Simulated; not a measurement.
**K2TaH6: from a guess to a relaxed structure**

Where does this trial cell of K2TaH6 go when cell and atoms are let free?

Program: an electronic-structure code. Level of theory: DFT PBE, scalar-relativistic, plane waves, PAW. These are calculated values, not measurements.

**1. The structure to begin with**

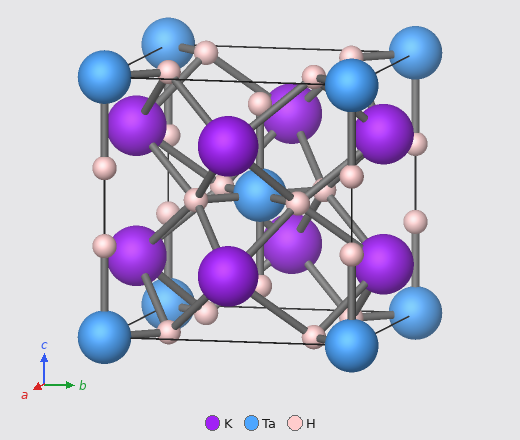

Start, viewed slightly off an axis; potassium purple, tantalum blue, hydrogen pink. Atoms on the faces are drawn again on the opposite ones. The cell drawn here is the conventional one.

Coordinates:

```xyz
9
Lattice="-3.1549 3.1549 3.2438 3.1549 -3.1549 3.2438 3.1549 3.1549 -3.2438" Properties=species:S:1:pos:R:3 pbc="T T T"
K     0.0000    3.1549    1.6219
K     3.1549    0.0000    1.6219
Ta    0.0000    0.0000    0.0000
H     1.8538    1.8538    3.2438
H    -1.8538    1.8538    3.2438
H     1.3012    1.3012    0.0000
H     1.8538   -1.8538    3.2438
H     0.0000    0.0000    4.2173
H     0.0000    0.0000    2.2702
```

The cell is invented: species swapped into a database cell of Cs2PdI6 (I4/mmm, No. 139), with K on the Cs sites, Ta on the Pd sites and H on the I sites. The dimensions are guesses.

**2. Probe: one point on a coarse mesh**

input.yaml

```yaml
crystal:
  lattice:
    - [-3.15493393, 3.15493393, 3.24375067]
    - [3.15493393, -3.15493393, 3.24375067]
    - [3.15493393, 3.15493393, -3.24375067]
  atoms:
    - { symbol: K, position: [0.75, 0.25, 0.5] }
    - { symbol: K, position: [0.25, 0.75, 0.5] }
    - { symbol: Ta, position: [0.0, 0.0, 0.0] }
    - { symbol: H, position: [0.79379001, 0.79379001, 0.58758003] }
    - { symbol: H, position: [0.79379001, 0.20620999, 0.0] }
    - { symbol: H, position: [0.20620999, 0.20620999, 0.41241997] }
    - { symbol: H, position: [0.20620999, 0.79379001, 0.0] }
    - { symbol: H, position: [0.65006, 0.65006, 0.0] }
    - { symbol: H, position: [0.34994, 0.34994, 0.0] }
basis:
  ecutwfc: 420
kpoints:
  mp_grid: { grid: [4, 4, 4] }
hamiltonian:
  xc: pbe
scf:
  occupations: { method: gaussian, width: 0.1 }
  lower_state_search: "off"
output:
  forces: true
  stress: true
  eigenvalues: true
```

Command:

```console
$ dft run input.yaml --threads 1 --pin off --max-ram 2048MiB --backend cpu --events-out ev --progress --plain --runs-dir out
```

The log of the run, shortened:

```text
[...]
SCF converged after 8 iterations
Free energy (F): -13099.962529 eV
[...]
E sigma→0 (E₀):  -13099.937177 eV
Entropy (-TS):   -0.050705 eV (-5.634 meV/atom)
Fermi energy:    4.240533 eV
[...]
--- Forces (eV/Å), atoms counted from 1 ---
  atom   1  K      0.00000000    -0.00000000     0.00000000
  atom   2  K     -0.00000000    -0.00000000    -0.00000000
  atom   3  Ta    -0.00000000     0.00000000     0.00000000
  atom   4  H     -0.24623628    -0.24623628     0.00000000
  atom   5  H      0.24623628    -0.24623628    -0.00000000
  atom   6  H      0.24623628     0.24623628     0.00000000
  atom   7  H     -0.24623628     0.24623628     0.00000000
  atom   8  H     -0.00000000     0.00000000     1.95757162
[...]
--- Stress (GPa, compression-positive) ---
        4.288896       0.000000      -0.000000
        0.000000       4.288896      -0.000000
       -0.000000      -0.000000      -4.467665
  P = ⅓ Tr σ = 1.3700 GPa (13.700 kbar)
--- Band table (eV; the first three rows and the last of 13) ---
  k-point 0: bands = ["-64.7593", "-31.3312", "-31.0914", "-31.0914", "-25.8326", "-25.7143", "-9.8420", "-9.2907", "-9.2907", "-9.2231", "-9.2231", "-8.9568", "-1.9230", "-0.0256", "1.3158", "2.0967", "2.0967", "3.7362", "4.3803", "4.4145", "4.4145", "7.2167", "9.0814", "9.1462", [...]
[...]
```

It took 2.5 s on 1 thread of Arm Neoverse V2, shared host; peak memory 0.37 GiB.

Read-out: pressure 1.4 GPa, largest force 1.96 eV/Å, gap on this mesh none (metal). A guess like this is first relaxed loosely on the coarse mesh.

(Part 1 of 3 ends here.)
